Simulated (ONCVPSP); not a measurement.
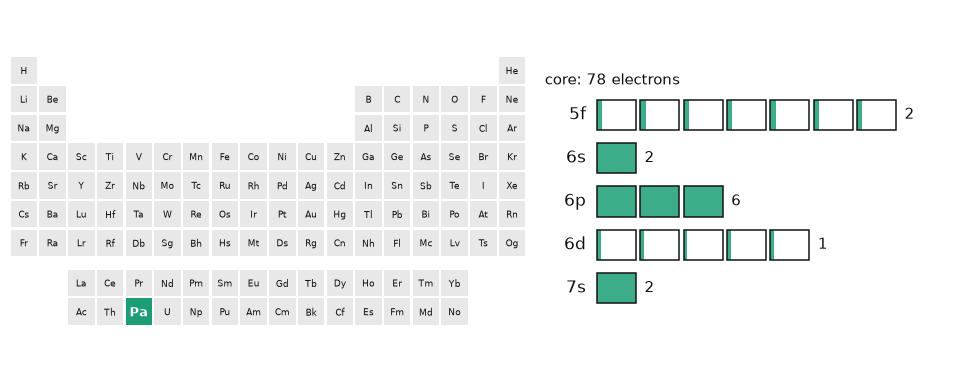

Left, the place of protactinium in the periodic table; right, the valence shells of the reference configuration: a box for each of the 2l + 1 orbitals, shaded by the share of the shell that is filled, with the electron count at the right.

## Run report: Pa, pseudopotential generation

System: protactinium (Pa, Z = 91), core [Xe] 4f14 5d10, reference valence 5f2 6s2 6p6 6d1 7s2, valence charge 13.
Method: ONCV potential, PBE, fully relativistic, made with ONCVPSP 4.0.1.

What the run reported:

| quantity | value |
| --- | --- |
| outcome | ended with an error |
| hardware | 1 CPU thread, shared host |

Diagnosis:

The generator stopped with the message “qroots: ERROR - failed to find nroot roots”.

Input file:
```
# ATOM AND REFERENCE CONFIGURATION
# atsym  z   nc   nv     iexc    psfile
  Pa 91.00   13    5        4      upf
#
#   n    l    f
    1    0    2.00
    2    0    2.00
    2    1    6.00
    3    0    2.00
    3    1    6.00
    3    2   10.00
    4    0    2.00
    4    1    6.00
    4    2   10.00
    4    3   14.00
    5    0    2.00
    5    1    6.00
    5    2   10.00
    5    3    2.00
    6    0    2.00
    6    1    6.00
    6    2    1.00
    7    0    2.00
#
# PSEUDOPOTENTIAL AND OPTIMIZATION
# lmax
    3
#
#   l,   rc,      ep,       ncon, nbas, qcut
    0    0.80    0.00    4    8   11.70
    1    2.50    0.00    4    8    4.60
    2    2.60    0.00    5    8    3.10
    3    1.85    0.00    4    9    9.70
#
# LOCAL POTENTIAL
# lloc, lpopt,  rc(5),   dvloc0
    4    5    0.65    0.00
#
# VANDERBILT-KLEINMAN-BYLANDER PROJECTORs
# l, nproj, debl
    0    2    2.90
    1    3    0.70
    2    2    2.00
    3    1    2.40
#
# MODEL CORE CHARGE
# icmod, fcfact, rcfact
    2    0.60    0.85
#
# LOG DERIVATIVE ANALYSIS
# epsh1, epsh2, depsh
   -3.00    5.00    0.02
#
# OUTPUT GRID
# rlmax, drl
    6.00    0.01
#
# TEST CONFIGURATIONS
# ncnf
    4
# nvcnf
#   n    l    f
    5
    5    3    2.00
    6    0    2.00
    6    1    6.00
    6    2    1.00
    7    0    1.00
#
    5
    5    3    2.00
    6    0    2.00
    6    1    6.00
    6    2    1.00
    7    0    0.00
#
    5
    5    3    2.00
    6    0    2.00
    6    1    6.00
    6    2    0.00
    7    0    0.00
#
    5
    5    3    1.00
    6    0    2.00
    6    1    6.00
    6    2    2.00
    7    0    1.00
#
```

Launched with:
```bash
oncvpspr.x < Pa.dat > Pa.out
```

Output (extracts):
```
ONCVPSP  (Optimized Norm-Conservinng Vanderbilt PSeudopotential)
relativistic version 4.0.1

#   n    l    f        energy (Ha)
    1    0    2.00    -4.1450977D+03
    2    0    2.00    -7.7086988D+02
    2    1    6.00    -6.0954613D+02    -7.4285798D+02
    3    0    2.00    -1.9381689D+02
    3    1    6.00    -1.5050663D+02    -1.8113429D+02
    3    2   10.00    -1.2418126D+02    -1.3042716D+02
    4    0    2.00    -4.9002274D+01
    4    1    6.00    -3.5377257D+01    -4.3316053D+01
    4    2   10.00    -2.4858213D+01    -2.6321666D+01
    4    3   14.00    -1.2592890D+01    -1.2970103D+01
    5    0    2.00    -1.0777356D+01
    5    1    6.00    -6.7493935D+00    -8.5955909D+00
    5    2   10.00    -3.2944366D+00    -3.5665530D+00
    5    3    2.00    -7.1531976D-02    -9.7133799D-02
    6    0    2.00    -1.6696075D+00
    6    1    6.00    -7.4774348D-01    -1.0473391D+00
    6    2    1.00    -8.0617216D-02    -9.7585556D-02
    7    0    2.00    -1.5325279D-01

Reference configufation results
  iterations    26
  all-electron total energy (Ha)   -2.73020063D+04

Begin loop to  construct optimized pseudo wave functions
and semi-local pseudopoentials for all angular momenta
qroots: ERROR - failed to find nroot roots
```

Cost: the ONCVPSP run behind this lasted 0.24 s of wall time on one thread (processor not recorded).
